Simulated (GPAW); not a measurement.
# TiSe2 (2H monolayer): sheet polarisability

Wanted: the sheet polarisability of TiSe2 (2H monolayer), with cost.

Main program and level: GPAW 26.7.0; LDA and many-body steps on it, plane waves.

## (1) Set-up

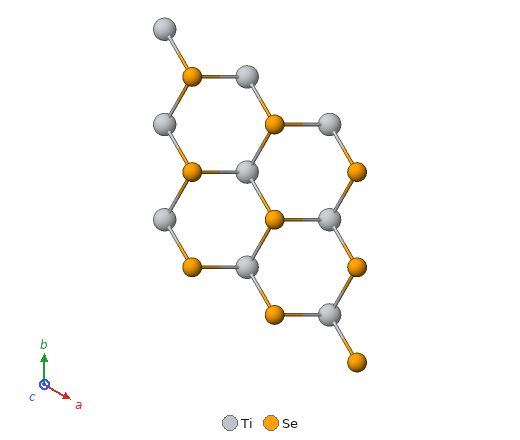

The cell as given, from above (titanium light grey, selenium orange). 3×3×1 cells are drawn.

The cell holds 3 atoms: 1 Ti and 2 Se. Its edges and angles: a = 3.392 Å, b = 3.392 Å, c = 14.600 Å, α = 90.0°, β = 90.0°, γ = 120.0°. Vacuum lies along c.

Coordinates:

```xyz
3
Lattice="3.3924 0.0000 0.0000 -1.6962 2.9379 0.0000 0.0000 0.0000 14.6000" Properties=species:S:1:pos:R:3
Ti    0.0000    1.9586    7.3000
Se    1.6962    0.9793    8.9032
Se    1.6962    0.9793    5.6968
```

The structure was relaxed with LDA. The runs that relaxed it are not among those shown.

## (2) Empty states on the mesh, 18×18×1 mesh, 76 bands

This step: GPAW 26.7.0; DFT, LDA, plane waves, PAW.

The sums over transitions need many empty states on a uniform mesh; this step solves for them.

The input, run.py:

```python
import json
import numpy as np
from gpaw.mpi import world
from gpaw import GPAW

calc = GPAW('gs.gpw').fixed_density(kpts={'size': (18, 18, 1), 'gamma': True},
    nbands=88,
    convergence={'bands': 76},
    txt='nscf.txt')
calc.write('full.gpw', mode='all')
res = {}
kpts = calc.get_ibz_k_points()
res['kpts'] = kpts
res['eigenvalues'] = [calc.get_eigenvalues(kpt=k) for k in range(len(kpts))]
res['n_electrons'] = calc.get_number_of_electrons()

if world.rank == 0:
    with open('result.json', 'w') as f:
        json.dump(res, f, default=lambda x: x.tolist())
```

On the command line:

```console
$ mpirun -n 8 gpaw python run.py
```

Numbers of over 12 decimals in the logs are rounded to 6 here.

What it wrote:

```text
Diagonalizing LCAO Hamiltonian
Converting LCAO to pw mode
convergence criteria:
- Maximum integral of absolute [eigenst]ate change: 4e-08 eV^2 / valence electron
maximum number of iterations: 100

SCF iterations
|iter     |     time |      energy | eigst |  dens |
|iter:   1|  |             | +3.79 |       |
|iter:   2|  |             | +2.51 |       |
|iter:   3|  |             | +1.44 |       |
[...]
|iter:  12|  |             | -6.97 |       |
|iter:  13|  |             | -7.39 |       |
|iter:  14|  |             | -7.88c|       |
SCF steps: 14
  __  _  _
 | _ |_)|_||  |
 |__||  | ||/\| - 26.7.0

Input parameters:
  mode=PW(ecut=450.000000),
  convergence={'bands': 76},
  gpts=array([18, 18, 72]),
  kpts=MonkhorstPack(size=(18, 18, 1), gamma=True),
  maxiter=100,
  nbands=88,
  occupations=Occupations(name='fermi-dirac', width=0.001, fixmagmom=False),
  parallel={},
  xc=XC(name='LDA')
# Writing to full.gpw (mode='all')
  [... matrices ...]

timing:  # [seconds]
  Total: 0.088  # ━━━━━━━━━━━━━━━━━━━━━━━━━━━━━━━━━━━━━━━━━━━━━━━━━━━━━━━━━━━
```

Elapsed: 38 s, on 8 MPI ranks of Arm Neoverse V1, shared host; peak memory 1.7 GiB; 5 min of CPU time.

Numbers from this step:

* gap: 0.3635 eV
* k of the valence top: 0, 0, 0
* k of the conduction bottom: 0.3889, 0, 0
* least direct gap: 0.6787 eV
* k points computed: 37
* lowest point of the top converged band, above the valence top: 31.35 eV

On this mesh the gap is 0.364 eV.

## (3) RPA response

The response function is computed on a frequency grid, with local fields up to the given cutoff.

This step: linear response, RPA, on LDA, plane waves, PAW.

The input, run.py:

```python
import json
import numpy as np
from gpaw.mpi import world
from gpaw.response.df import DielectricFunction

df = DielectricFunction('full.gpw',
    ecut=50,
    nbands=76,
    eta=0.2,
    frequencies={'type': 'nonlinear', 'domega0': 0.05, 'omega2': 10.0},
    intraband=False,
    truncation='2D',
    txt='df.txt')
res = {'optical': {}, 'eels': []}
for d in 'x':
    y0, y = df.get_polarizability(direction=d, xc='RPA', filename=None)
    res['optical'][d] = [y0.real, y0.imag, y.real, y.imag]
res['w'] = df.get_frequencies()
for q_c in [[0.0555555556, 0, 0], [0.2222222222, 0, 0], [0.5, 0, 0], [0.7777777778, 0, 0], [1.2222222222, 0, 0]]:
    res['eels'].append(df.get_eels_spectrum(q_c=q_c, xc='RPA', filename=None))

if world.rank == 0:
    with open('result.json', 'w') as f:
        json.dump(res, f, default=lambda x: x.tolist())
```

On the command line:

```console
$ mpirun -n 8 gpaw python run.py
```

What it wrote:

```text
Using integrator: PointIntegrator
NonLinearFrequencyDescriptor(from 0.000 to 90.317 eV, 382 points)
Nonperiodic BCs:  [False False  True]
Using integrator: PointIntegrator
NonLinearFrequencyDescriptor(from 0.000 to 90.317 eV, 382 points)
Nonperiodic BCs:  [False False  True]

Calculating chi0 body with:
    Ground state adapter containing:
    Number of spins: 1
    Number of kpoints: 324
    Number of irreducible kpoints: 37
    Number of completely occupied states: 12
    Number of partially occupied states: 12
    Occupied states memory: 4.271484375 M / cpu

    Linear response parametrization:
    q_c: [0.0, 0.0, 0.0]
    Number of frequency points: 382
    Planewave cutoff: 50.0
    Number of bands: 76
    Number of planewaves: 95
    Broadening (eta): 0.2
    comm.size: 8
    kncomm.size: 8
    blockcomm.size: 1

    Memory estimate of potentially large arrays:
        chi0_wGG: 52.605438 M / cpu
Integrating chi0 body.

Symmetries of q_c:
    Direct symmetries (Uq -> q): 12
    Indirect symmetries (TUq -> q): 12
In total 24 allowed symmetries.

  [... matrices ...]
37 groups of equivalent kpoints. 88.580247% reduction.

Integral kind: spectral function

Calculating chi0 optical extensions with:
    Ground state adapter containing:
    Number of spins: 1
    Number of kpoints: 324
    Number of irreducible kpoints: 37
    Number of completely occupied states: 12
    Number of partially occupied states: 12
    Occupied states memory: 4.271484375 M / cpu

    Linear response parametrization:
    Number of frequency points: 382
    Planewave cutoff: 50.0
    Number of bands: 76
    Number of planewaves: 95
    Broadening (eta): 0.2
Integrating chi0 head and wings.

Symmetries of q_c:
    Direct symmetries (Uq -> q): 12
    Indirect symmetries (TUq -> q): 12
In total 24 allowed symmetries.

  [... matrices ...]
37 groups of equivalent kpoints. 88.580247% reduction.

Integral kind: spectral function wings

Calculating chi0 body with:
    Ground state adapter containing:
    Number of spins: 1
    Number of kpoints: 324
    Number of irreducible kpoints: 37
    Number of completely occupied states: 12
    Number of partially occupied states: 12
    Occupied states memory: 4.271484375 M / cpu

    Linear response parametrization:
    q_c: [0.0555555556, 0.0, 0.0]
    Number of frequency points: 382
    Planewave cutoff: 50.0
    Number of bands: 76
    Number of planewaves: 97
    Broadening (eta): 0.2
    comm.size: 8
    kncomm.size: 8
    blockcomm.size: 1

    Memory estimate of potentially large arrays:
        chi0_wGG: 54.843719 M / cpu
Integrating chi0 body.

Symmetries of q_c:
    Direct symmetries (Uq -> q): 4
    Indirect symmetries (TUq -> q): 0
In total 4 allowed symmetries.

  [... matrices ...]
171 groups of equivalent kpoints. 47.222222% reduction.

Integral kind: spectral function

[... 4 further calls ...]
```

The job ended after 50 s (8 MPI ranks; peak memory 3.7 GiB; 6.7 min of CPU time).

This step gave:

| Item | Value |
| --- | --- |
| static polarisability of the sheet (Å) | 10.84 |
| the same without local fields | 11.60 |

The static value is 10.84.

The Im polarisability of the sheet has structure finer than the step of the table below, so its rows give means over 2.5 eV, whole bins alone (the curve runs from 0 to 39.8 eV). Peaks (eV: height): xx, no local fields 0.80: 8.83, 3.40: 9.74, 9.00: 2.97; xx, local fields 0.80: 8.31, 3.40: 8.72, 9.20: 2.43.

RPA, broadening 0.2 eV. Im polarisability of the sheet against photon energy; means over each step:

```
photon energy (eV)  xx, no local fields (Å)  xx, local fields (Å)
               2.5                     4.82                  4.50
               5.0                     4.14                  3.91
               7.5                     1.52                  1.38
              10.0                     2.26                  1.85
              12.5                     1.19                 0.992
              15.0                    0.615                 0.557
              17.5                    0.267                 0.421
              20.0                    0.144                 0.241
              22.5                   0.0895                 0.147
              25.0                   0.0629                 0.106
              27.5                   0.0473                0.0865
              30.0                   0.0381                0.0744
              32.5                    0.127                0.0852
              35.0                    0.368                0.0753
              37.5                   0.0950                0.0597
```

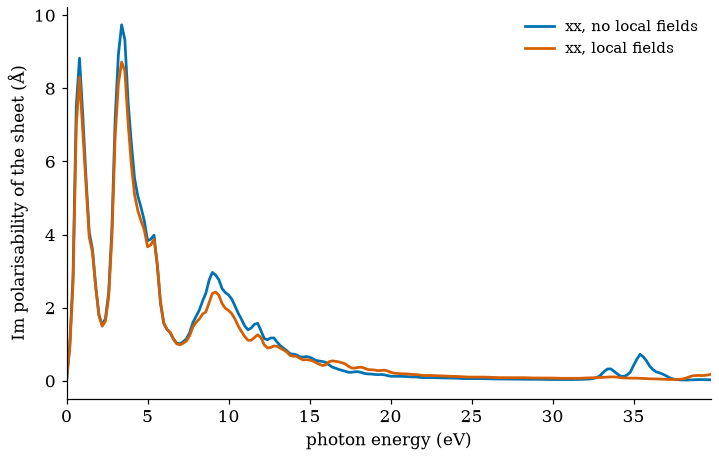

Im polarisability of the sheet against photon energy.

## (4) RPA response, local-field cutoff (18×18×1 mesh, 76 bands, screening to 5 eV, broadening 0.2 eV)

run.py: that of step 3 with these lines changed.

```diff
@@ -6,3 +6,3 @@
 df = DielectricFunction('full.gpw',
-    ecut=50,
+    ecut=5,
     nbands=76,
@@ -18,3 +18,3 @@
 res['w'] = df.get_frequencies()
-for q_c in [[0.0555555556, 0, 0], [0.2222222222, 0, 0], [0.5, 0, 0], [0.7777777778, 0, 0], [1.2222222222, 0, 0]]:
+for q_c in [[0.5, 0, 0]]:
     res['eels'].append(df.get_eels_spectrum(q_c=q_c, xc='RPA', filename=None))
```

On the command line:

```console
$ mpirun -n 8 gpaw python run.py
```

What it wrote:

```text
Using integrator: PointIntegrator
NonLinearFrequencyDescriptor(from 0.000 to 90.317 eV, 382 points)
Nonperiodic BCs:  [False False  True]
Using integrator: PointIntegrator
NonLinearFrequencyDescriptor(from 0.000 to 90.317 eV, 382 points)
Nonperiodic BCs:  [False False  True]

Calculating chi0 body with:
    Ground state adapter containing:
    Number of spins: 1
    Number of kpoints: 324
    Number of irreducible kpoints: 37
    Number of completely occupied states: 12
    Number of partially occupied states: 12
    Occupied states memory: 4.271484375 M / cpu

    Linear response parametrization:
    q_c: [0.0, 0.0, 0.0]
    Number of frequency points: 382
    Planewave cutoff: 5.0
    Number of bands: 76
    Number of planewaves: 5
    Broadening (eta): 0.2
    comm.size: 8
    kncomm.size: 8
    blockcomm.size: 1

    Memory estimate of potentially large arrays:
        chi0_wGG: 0.145721 M / cpu
Integrating chi0 body.

Symmetries of q_c:
    Direct symmetries (Uq -> q): 12
    Indirect symmetries (TUq -> q): 12
In total 24 allowed symmetries.

  [... matrices ...]
37 groups of equivalent kpoints. 88.580247% reduction.

Integral kind: spectral function

Calculating chi0 optical extensions with:
    Ground state adapter containing:
    Number of spins: 1
    Number of kpoints: 324
    Number of irreducible kpoints: 37
    Number of completely occupied states: 12
    Number of partially occupied states: 12
    Occupied states memory: 4.271484375 M / cpu

    Linear response parametrization:
    Number of frequency points: 382
    Planewave cutoff: 5.0
    Number of bands: 76
    Number of planewaves: 5
    Broadening (eta): 0.2
Integrating chi0 head and wings.

Symmetries of q_c:
    Direct symmetries (Uq -> q): 12
    Indirect symmetries (TUq -> q): 12
In total 24 allowed symmetries.

  [... matrices ...]
37 groups of equivalent kpoints. 88.580247% reduction.

Integral kind: spectral function wings

Calculating chi0 body with:
    Ground state adapter containing:
    Number of spins: 1
    Number of kpoints: 324
    Number of irreducible kpoints: 37
    Number of completely occupied states: 12
    Number of partially occupied states: 12
    Occupied states memory: 4.271484375 M / cpu

    Linear response parametrization:
    q_c: [0.5, 0.0, 0.0]
    Number of frequency points: 382
    Planewave cutoff: 5.0
    Number of bands: 76
    Number of planewaves: 2
    Broadening (eta): 0.2
    comm.size: 8
    kncomm.size: 8
    blockcomm.size: 1

    Memory estimate of potentially large arrays:
        chi0_wGG: 0.023315 M / cpu
Integrating chi0 body.

Symmetries of q_c:
    Direct symmetries (Uq -> q): 4
    Indirect symmetries (TUq -> q): 4
In total 8 allowed symmetries.

  [... matrices ...]
91 groups of equivalent kpoints. 71.913580% reduction.

Integral kind: spectral function
```

Wall time 12 s (8 MPI ranks); peak memory 2.2 GiB.

This step gave:

* static polarisability of the sheet (Å): 11.60
* the same without local fields: 11.60

The static value is 11.60.

The Im polarisability of the sheet has structure finer than the step of the table below, so its rows give means over 2 eV, whole bins alone (the curve runs from 0 to 39.8 eV). Peaks (eV: height): xx, no local fields 0.8: 8.83, 3.4: 9.74, 9.0: 2.97; xx, local fields 0.8: 8.83, 3.4: 9.74, 9.0: 2.97.

RPA, broadening 0.2 eV. The Im polarisability of the sheet by photon energy; means over each step:

```
photon energy (eV)  xx, no local fields (Å)  xx, local fields (Å)
                 2                     3.47                  3.47
                 4                     6.73                  6.73
                 6                     2.20                  2.20
                 8                     1.82                  1.82
                10                     2.30                  2.30
                12                     1.32                  1.32
                14                    0.768                 0.768
                16                    0.468                 0.468
                18                    0.226                 0.226
                20                    0.143                 0.143
                22                   0.0962                0.0962
                24                   0.0715                0.0715
                26                   0.0560                0.0560
                28                   0.0455                0.0455
                30                   0.0377                0.0377
                32                   0.0581                0.0581
                34                    0.231                 0.231
                36                    0.415                 0.415
                38                   0.0425                0.0425
```

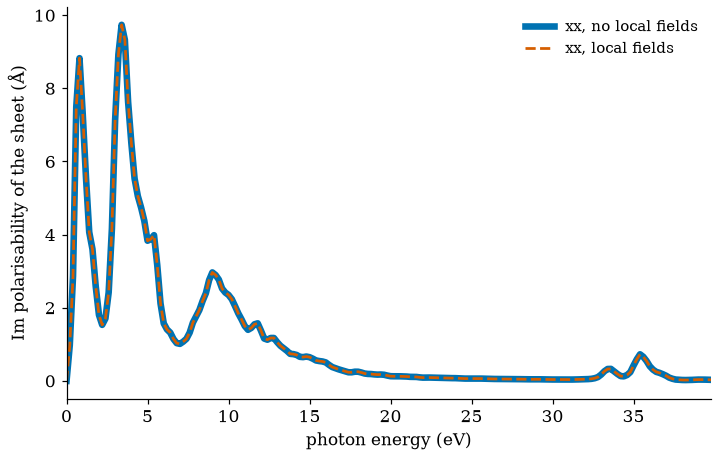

Im polarisability of the sheet against photon energy.

## (5) RPA response, fewer bands (18×18×1 mesh, 17 bands, screening to 50 eV, broadening 0.2 eV)

run.py: that of step 4 with these lines changed.

```diff
@@ -6,4 +6,4 @@
 df = DielectricFunction('full.gpw',
-    ecut=5,
-    nbands=76,
+    ecut=50,
+    nbands=17,
     eta=0.2,
@@ -18,3 +18,3 @@
 res['w'] = df.get_frequencies()
-for q_c in [[0.5, 0, 0]]:
+for q_c in []:
     res['eels'].append(df.get_eels_spectrum(q_c=q_c, xc='RPA', filename=None))
```

On the command line:

```console
$ mpirun -n 8 gpaw python run.py
```

What it wrote:

```text
Using integrator: PointIntegrator
NonLinearFrequencyDescriptor(from 0.000 to 61.042 eV, 347 points)
Nonperiodic BCs:  [False False  True]
Using integrator: PointIntegrator
NonLinearFrequencyDescriptor(from 0.000 to 61.042 eV, 347 points)
Nonperiodic BCs:  [False False  True]

Calculating chi0 body with:
    Ground state adapter containing:
    Number of spins: 1
    Number of kpoints: 324
    Number of irreducible kpoints: 37
    Number of completely occupied states: 12
    Number of partially occupied states: 12
    Occupied states memory: 4.271484375 M / cpu

    Linear response parametrization:
    q_c: [0.0, 0.0, 0.0]
    Number of frequency points: 347
    Planewave cutoff: 50.0
    Number of bands: 17
    Number of planewaves: 95
    Broadening (eta): 0.2
    comm.size: 8
    kncomm.size: 8
    blockcomm.size: 1

    Memory estimate of potentially large arrays:
        chi0_wGG: 47.785568 M / cpu
Integrating chi0 body.

Symmetries of q_c:
    Direct symmetries (Uq -> q): 12
    Indirect symmetries (TUq -> q): 12
In total 24 allowed symmetries.

  [... matrices ...]
37 groups of equivalent kpoints. 88.580247% reduction.

Integral kind: spectral function

Calculating chi0 optical extensions with:
    Ground state adapter containing:
    Number of spins: 1
    Number of kpoints: 324
    Number of irreducible kpoints: 37
    Number of completely occupied states: 12
    Number of partially occupied states: 12
    Occupied states memory: 4.271484375 M / cpu

    Linear response parametrization:
    Number of frequency points: 347
    Planewave cutoff: 50.0
    Number of bands: 17
    Number of planewaves: 95
    Broadening (eta): 0.2
Integrating chi0 head and wings.

Symmetries of q_c:
    Direct symmetries (Uq -> q): 12
    Indirect symmetries (TUq -> q): 12
In total 24 allowed symmetries.

  [... matrices ...]
37 groups of equivalent kpoints. 88.580247% reduction.

Integral kind: spectral function wings
```

The job ended after 4.9 s (8 MPI ranks; peak memory 2.6 GiB).

This step gave:

* static polarisability of the sheet (Å): 10.24
* the same without local fields: 10.74

(Part 1 of 2 ends here.)

[Paths, hosts, dates, memory and timing lines, banners, echoed tables and standing remarks are left out of the program output.]

[Logs are printed without paths, hosts, clocks, repeated set-up lines and the standing remarks that a program may print on its own settings, such as how far it seeks lower states.]

[Runs of the session that timed out or met a known fault of the program may be left out.]

[Hosts, paths, dates, database ids (printed as entryN), source tags and the programs' standing remarks are cut or masked in the printed files.]
